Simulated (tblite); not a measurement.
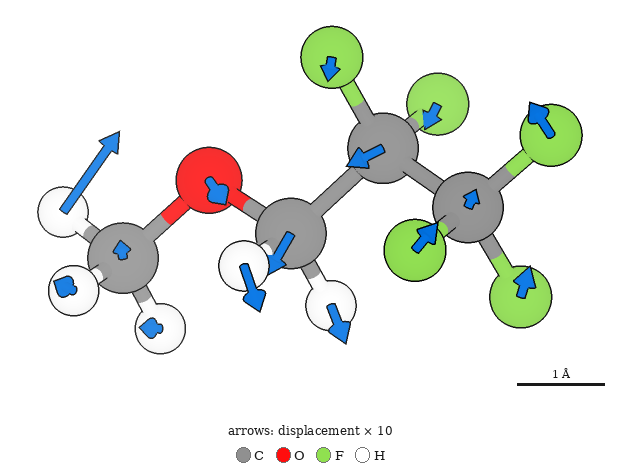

This is a relaxation of C$_{4}$H$_{5}$F$_{5}$O. The starting structure is drawn; blue arrows show the displacements, magnified 10 times. The two geometries are superimposed by the best rigid fit.

Style: ball-and-stick. Shown at a tilt.

These are results of tblite, GFN2-xTB geometry optimisation, gas phase, not measurements. 

Which element moves most?

Hydrogen: up to 0.12 Å, against 0.06 Å for carbon.

What happened in the run?

An H atom moves most after the best rigid fit: 0.12 Å. By element the largest moves are H 0.12 Å, C 0.06 Å, F 0.06 Å, O 0.05 Å. Near-neighbour distances that change, for instance: C–O 1.448 → 1.395 Å, C–F 1.364 → 1.337 Å, C–C 1.525 → 1.552 Å, C–F 1.351 → 1.325 Å. Bond angles that change, for instance: O–C–H 107.3° → 111.5°, O–C–H 107.9° → 111.6°, F–C–C 110.8° → 107.9°. After 32 geometry steps the energy has fallen by 14.1 kJ/mol.
